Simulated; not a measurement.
# CH3F3Si: vertical energies of changing the electron count in Python

A script is to give vertical energies of changing the electron count; the system is CH3F3Si. SMILES: C[Si](F)(F)F.

Program: the Python package of the program. Level of theory: PBE/def2-SVPD. These are calculated values, not measurements.

### 1 The system

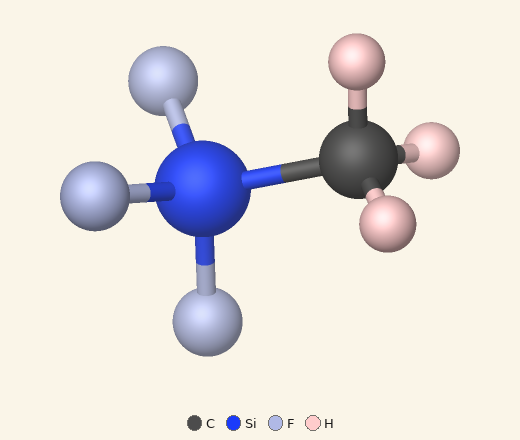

The starting structure, viewed from a chosen angle; carbon dark grey, silicon blue, fluorine light blue, hydrogen pink.

The script holds or builds the structure itself.

### 2 The script

ip_ch3f3si.py reads:

```python
import dft as az

BASIS_SET = "def2-SVPD"
FUNCTIONAL = "pbe"


def single_point(molecule, charge=0, unpaired=0):
    calc = molecule.calculation().basis(gaussian=BASIS_SET).functional(FUNCTIONAL)
    if charge:
        calc = calc.charge(charge)
    if unpaired:
        calc = calc.spin("collinear", total=unpaired)
    return calc.run().report["free_energy_ev"]

GEOMETRY = """
C    -0.75820   -0.22350    0.52990
Si    0.70400    0.14530   -0.47130
F     1.92760   -0.57170    0.20540
F     0.58440   -0.41390   -1.95660
F     0.97210    1.71950   -0.55520
H    -1.01510   -1.23510    0.58240
H    -0.67780    0.20350    1.54320
H    -1.64490    0.31880    0.06630
"""


def main() -> None:
    mol = az.Crystal.molecule()
    for line in GEOMETRY.strip().splitlines():
        symbol, *xyz = line.split()
        mol = mol.atom(symbol, [float(v) for v in xyz])

    parent = single_point(mol, 0, 0)
    cation = single_point(mol, 1, 1)
    print(f"E(N)   = {parent:.5f} eV")
    print(f"E(N-1) = {cation:.5f} eV  (1 unpaired)")
    print(f"vertical ionisation energy {cation - parent:.3f} eV")
    anion = single_point(mol, -1, 1)
    print(f"E(N+1) = {anion:.5f} eV  (1 unpaired)")
    print(f"vertical electron affinity {parent - anion:.3f} eV" + ("" if anion < parent else " (unbound in this basis)"))
    print(f"fundamental gap IP - EA = {cation + anion - 2 * parent:.3f} eV")


if __name__ == "__main__":
    main()
```

### 3 The input behind the calls

The package turns the script's settings into the engine's input (first run):

```yaml
crystal:
  periodic: [false, false, false]
  atoms:
    - { symbol: C, position_ang: [-0.7582, -0.2235, 0.5299] }
    - { symbol: Si, position_ang: [0.704, 0.1453, -0.4713] }
    - { symbol: F, position_ang: [1.9276, -0.5717, 0.2054] }
    - { symbol: F, position_ang: [0.5844, -0.4139, -1.9566] }
    - { symbol: F, position_ang: [0.9721, 1.7195, -0.5552] }
    - { symbol: H, position_ang: [-1.0151, -1.2351, 0.5824] }
    - { symbol: H, position_ang: [-0.6778, 0.2035, 1.5432] }
    - { symbol: H, position_ang: [-1.6449, 0.3188, 0.0663] }
basis:
  gaussian:
    orbitals: def2-SVPD
hamiltonian:
  xc: pbe
```

### 4 Running it

Command:

```bash
$ python ip_ch3f3si.py
```

Log:

```text
E(N)   = -17097.34720 eV
E(N-1) = -17084.81890 eV  (1 unpaired)
vertical ionisation energy 12.528 eV
E(N+1) = -17096.17398 eV  (1 unpaired)
vertical electron affinity -1.173 eV (unbound in this basis)
fundamental gap IP - EA = 13.702 eV
```

Run time: 30 s. Hardware: 1 thread of Intel Xeon Platinum 8259CL at 2.50GHz (Skylake/Cascade Lake), shared host; peak memory 0.33 GiB.

### 5 Inputs of later runs

The engine's inputs for the other runs:

Run 2, against run 1:

```diff
@@ -16,0 +17,4 @@
+magnetization:
+  spin_polarized: true
+  initial_magnetization: 1.0
+total_charge: 1.0
```

Run 3, against run 1:

```diff
@@ -16,0 +17,4 @@
+magnetization:
+  spin_polarized: true
+  initial_magnetization: 1.0
+total_charge: -1.0
```

### 6 The runs side by side

The 3 runs, in the order started:

```
run              system  unpaired or total moment  energy (eV)  <S²>  SCF cycles  CPU time (s)
  1             CH3F3Si                   not set  -17097.3472  0.00          16           3.8
  2  CH3F3Si, charge +1                         1  -17084.8189  0.75          52            16
  3  CH3F3Si, charge -1                         1  -17096.1740  0.75          20           8.7
```

Totals carry meaning only in balanced differences at one level of theory.

### 7 Summary of results

| quantity | value |
| --- | --- |
| vertical ionisation energy | 12.528 eV |
| vertical electron affinity | -1.173 eV |
| runs compared | 3 |

In words: The ionisation energy is a difference of two total energies at the neutral geometry. The added electron isn't bound in this basis, so the negative affinity reflects the basis as much as the molecule. At this unrelaxed geometry removing an electron costs 12.53 eV and an added one is unbound in this basis (by 1.17 eV). Notes:
- The geometry is a force-field or estimated start, not a minimum of this method, and the basis set is short of its limit. All parts are taken at fixed geometry, without zero-point energy. At an unrelaxed start these energies can be a whole eV from those at the minimum, and a small affinity can change sign.
- A negative electron affinity means that the anion is unbound here; its size hangs on the basis and tends to about zero as the basis grows, and so does its part in any gap built on it.
